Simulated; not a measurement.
# Infrared spectrum of LaAs from first principles

LaAs (space group F4̄3m, No. 216), a = 6.809 Å. The modes were computed with PBE by linear response (a plane-wave cutoff of 420 eV and 8 × 8 × 8 k-points), at the computed lattice constants. Each line is drawn with a width of 4 cm⁻¹, chosen for the plot; the lines are those of transverse modes, and the longitudinal ones of polar modes lie higher.

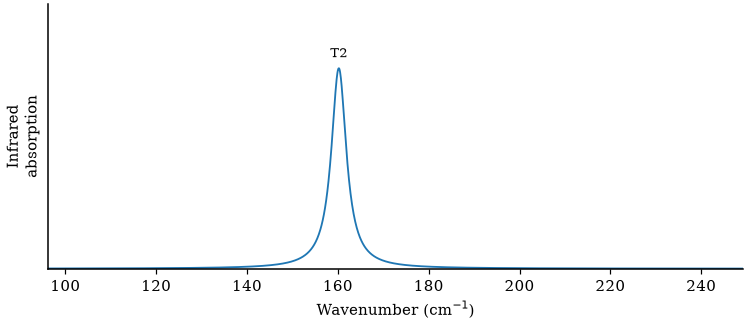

With two atoms in the primitive cell there are 3 optical modes. The two transverse ones lie at 160.2 cm⁻¹; the longitudinal one is lifted by its electric field. The vibrations raise the dielectric constant from 8.17 (electrons alone) to 13.12. By the Lyddane–Sachs–Teller relation the longitudinal partner of the single infrared mode then lies at 203 cm⁻¹.

This is a hypothetical crystal: its structure was drawn up for calculations, not measured.

The run (DFPT phonons, PBE, LaAs, 2 atoms, k-mesh 8×8×8, cutoff 420 eV) took 64 s on 2 threads of Intel Xeon Platinum 8488C (Sapphire Rapids), shared host.
